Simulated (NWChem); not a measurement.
**doublet [SCl2O2]+ at 4 levels**

Aim: a comparison of 4 runs (UHF/STO-3G, UHF/3-21G, UB2PLYP/cc-pVDZ, UB3LYP/6-31G*) of doublet [SCl2O2]+. 

Program for the calculation: NWChem 7.3.0.

5 further runs of the same task are left out: 5 that didn't finish.

## 1. Starting point

[SCl2O2]+ has 5 atoms, charge +1, and is taken as a doublet. As SMILES of the parent species, `O=S(=O)(Cl)Cl`. The coordinates come from a PBE0-D4/def2-TZVP relaxation. That shape belongs to the parent species and isn't relaxed for this state.

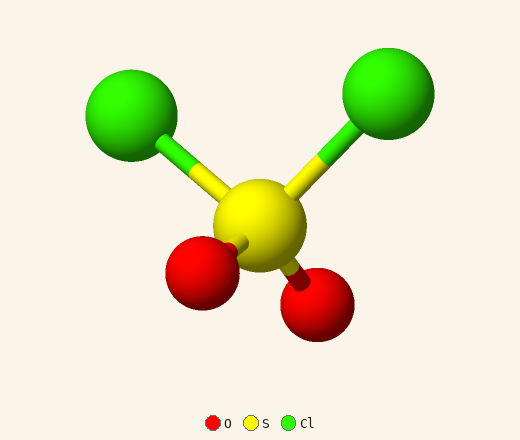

The structure, seen from a chosen angle (oxygen red, sulfur yellow, chlorine green).

## 2. A single-point energy at UHF/STO-3G (run 1)

Input file cl2o2s.nw:

```
start cl2o2s
title "Cl2O2S energy"
memory stack 880 mb heap 220 mb global 1100 mb
charge 1

geometry units au noautosym nocenter noautoz
O      1.63669180     0.56748476    -2.35573259
S     -0.12944624     0.23961727    -0.37378783
O     -2.61103459     1.23531397    -0.45542400
Cl    -0.39608660    -3.48692265     0.33996173
Cl     1.49987563     1.44450665     2.84517165
end

basis spherical bse
* library STO-3G
end

scf
doublet
uhf
thresh 1e-08
maxiter 80
end

task scf
```

Command:

```console
$ nwchem cl2o2s.nw > cl2o2s.out
```

Output:

```text
[...]
  functions       =    37
[...]
  wavefunction    = UHF
[...]
         Total SCF energy =  -1449.323172847330
      One electron energy =  -2792.039367750213
      Two electron energy =    937.850053015010
 Nuclear repulsion energy =    404.866141887874
                       Sz =      0.5000
                 Sz(Sz+1) =      0.7500
                      S^2 =      0.7647
[...]
```

It took 24 s on 1 thread of AMD EPYC 7R43 (Zen 3), shared host; peak memory 0.094 GiB.

## 3. A single-point energy at UHF/3-21G (run 2)

Input file run.py:

```python
from ase import Atoms
from ase.calculators.nwchem import NWChem

molecule = Atoms(['O', 'S', 'O', 'Cl', 'Cl'], positions=[
    [0.866100, 0.300300, -1.246600],
    [-0.068500, 0.126800, -0.197800],
    [-1.381700, 0.653700, -0.241000],
    [-0.209600, -1.845200, 0.179900],
    [0.793700, 0.764400, 1.505600],
])

calc = NWChem(
    label='sp',
    theory='scf',
    memory='2200 mb',
    basis='3-21G',
    basispar='spherical bse',
    charge=1,
    scf={'nopen': '1', 'uhf': None, 'thresh': '1e-08', 'maxiter': '80'},
    task='energy',
)
molecule.calc = calc

print(f"energy = {molecule.get_potential_energy():.6f} eV")
```

Command:

```console
$ export ASE_NWCHEM_COMMAND="nwchem PREFIX.nwi > PREFIX.nwo"
$ python run.py
```

Output:

```text
energy = -39681.194227 eV
```

The calculator wrote sp.nwi:

```
title "sp"

permanent_dir sp

scratch_dir sp

start sp

geometry units angstrom nocenter noautosym noautoz
  O  8.6609999999999998e-01 3.0030000000000001e-01 -1.2465999999999999e+00
  S  -6.8500000000000005e-02 1.2680000000000000e-01 -1.9780000000000000e-01
  O  -1.3816999999999999e+00 6.5369999999999995e-01 -2.4099999999999999e-01
  Cl -2.0960000000000001e-01 -1.8452000000000000e+00 1.7990000000000000e-01
  Cl 7.9369999999999996e-01 7.6439999999999997e-01 1.5056000000000000e+00
end

charge 1

memory 2200 mb

basis spherical bse noprint
   * library 3-21G
end

scf
  nopen 1
  uhf
  thresh 1e-08
  maxiter 80
end

task scf energy
```

sp.nwo:

```text
Northwest Computational Chemistry Package (NWChem) 7.3.0
             --------------------------------------------------------

           Job information
           ---------------

    nwchem branch   = 7.3.0
    use scalapack   = T
    input           = sp.nwi
    prefix          = sp.
    data base       = sp/sp.db
    status          = startup
    nproc           =        1

           Memory information
           ------------------

[... 5 lines left out ...]
    hardfail = no
[... 38 lines left out ...]
            Nuclear Dipole moment (a.u.)
[... 82 lines left out ...]
 2-e energy   =     931.854608
[... 17 lines left out ...]
  ga_iter_lsolve: convergence stagnant ... aborting solve
[... 13 lines left out ...]
      One electron energy =  -2802.642603605960
[... 9 lines left out ...]
          Final alpha eigenvalues
[... 285 lines left out ...]
                     UHF Final Beta Molecular Orbital Analysis
[... 234 lines left out ...]
       Multipole analysis of the density wrt the origin
       ------------------------------------------------

     L   x y z        total         alpha         beta         nuclear
     -   - - -        -----         -----         ----         -------
     0   0 0 0      1.000000    -33.000000    -32.000000     66.000000

     1   1 0 0      0.984431     -4.985748     -2.928351      8.898531
[... 8 lines of this table left out ...]
     2   0 0 2    -31.519988   -113.653034   -105.737288    187.870334

 Task  times  cpu:       39.3s     wall:       39.3s
 Total times  cpu:       39.4s     wall:       39.4s
```

Wall time 42 s (1 thread of AMD EPYC 7R43 (Zen 3), shared host); peak memory 0.098 GiB.

Run 3 isn't shown in full; the table further down has it.

## 4. A single-point energy at UB3LYP/6-31G(d) (spherical functions) (run 4)

Input file run.py:

```python
from ase import Atoms
from ase.calculators.nwchem import NWChem

mol = Atoms(['O', 'S', 'O', 'Cl', 'Cl'], positions=[
    [0.866100, 0.300300, -1.246600],
    [-0.068500, 0.126800, -0.197800],
    [-1.381700, 0.653700, -0.241000],
    [-0.209600, -1.845200, 0.179900],
    [0.793700, 0.764400, 1.505600],
])

calc = NWChem(
    label='cl2o2s',
    theory='dft',
    memory='2200 mb',
    basis='6-31G*',
    basispar='spherical bse',
    charge=1,
    dft={'xc': 'b3lyp', 'mult': '2', 'grid': 'xfine', 'convergence': 'energy 1e-08', 'iterations': '100', 'mulliken': None},
    task='energy',
)
mol.calc = calc

print("Total energy (eV):", round(mol.get_potential_energy(), 6))
```

Command:

```console
$ export ASE_NWCHEM_COMMAND="nwchem PREFIX.nwi > PREFIX.nwo"
$ python run.py
```

Output:

```text
Total energy (eV): -39959.458424
```

The calculator wrote cl2o2s.nwi:

```
title "cl2o2s"

permanent_dir cl2o2s

scratch_dir cl2o2s

start cl2o2s

geometry units angstrom nocenter noautosym noautoz
  O  8.6609999999999998e-01 3.0030000000000001e-01 -1.2465999999999999e+00
  S  -6.8500000000000005e-02 1.2680000000000000e-01 -1.9780000000000000e-01
  O  -1.3816999999999999e+00 6.5369999999999995e-01 -2.4099999999999999e-01
  Cl -2.0960000000000001e-01 -1.8452000000000000e+00 1.7990000000000000e-01
  Cl 7.9369999999999996e-01 7.6439999999999997e-01 1.5056000000000000e+00
end

charge 1

memory 2200 mb

basis spherical bse noprint
   * library 6-31G*
end

dft
  xc b3lyp
  mult 2
  grid xfine
  convergence energy 1e-08
  iterations 100
  mulliken
end

task dft energy
```

cl2o2s.nwo:

```text
Northwest Computational Chemistry Package (NWChem) 7.3.0
             --------------------------------------------------------

           Job information
           ---------------

    nwchem branch   = 7.3.0
    use scalapack   = T
    input           = cl2o2s.nwi
    prefix          = cl2o2s.
    data base       = cl2o2s/cl2o2s.db
    status          = startup
    nproc           =        1

           Memory information
           ------------------

[... 5 lines left out ...]
    hardfail = no
[... 38 lines left out ...]
            Nuclear Dipole moment (a.u.)
[... 77 lines left out ...]
          Convergence on density requested:  1.00D-05
[... 27 lines left out ...]
          Convergence aids based upon iterative change in
[... 31 lines left out ...]
 2-e energy   =     932.092793
[... 68 lines left out ...]
           Coulomb energy =     1040.205222408440
[... 594 lines left out ...]
                     DFT Final Beta Molecular Orbital Analysis
[... 687 lines left out ...]
     Multipole analysis of the density
     ---------------------------------

     L   x y z        total         alpha         beta         nuclear
     -   - - -        -----         -----         ----         -------
     0   0 0 0      1.000000    -33.000000    -32.000000     66.000000

     1   1 0 0      0.284637     -4.282067     -4.331827      8.898531
[... 8 lines of this table left out ...]
     2   0 0 2    -29.666423   -110.877458   -106.659299    187.870334

 Task  times  cpu:      185.5s     wall:      185.5s
 Total times  cpu:      185.5s     wall:      185.5s
```

Wall time 3.1 min (1 thread of AMD EPYC 7R43 (Zen 3), shared host); peak memory 0.12 GiB.

## 5. All runs side by side

| run | level | iteration cap | module | energy (Eh) | HOMO energy (eV) | LUMO energy (eV) | ⟨S²⟩ | wall time |
| --- | --- | --- | --- | --- | --- | --- | --- | --- |
| 1 | UHF/STO-3G | 80 | scf | -1449.323173 | -17.57 | -6.27 | 0.765 | 24 s |
| 2 | UHF/3-21G | 80 | scf | -1458.257003 | -19.55 | -9.59 | 0.825 | 42 s |
| 3 | UB2PLYP/cc-pVDZ | 100 | dft | -1467.960676 | -17.38 | -13.59 | 0.761 | 2.5 min |
| 4 | UB3LYP/6-31G* (spherical functions) | 100 | dft | -1468.483024 | -15.74 | -14.48 | 0.758 | 3.1 min |

## 6. Summary of results

| quantity | value |
| --- | --- |
| run 4: total energy | -1468.48302 Eh |
| run 4: HOMO energy (highest over α and β) | -15.74 eV |
| run 4: LUMO energy (lowest over α and β) | -14.48 eV |
| run 4: ⟨S²⟩ | 0.758 |

What this shows: Totals of different functionals can't be ranked against each other. In run 1 the basis is minimal, so the values are rough. All runs together took 6.7 min, the longest 3.1 min.
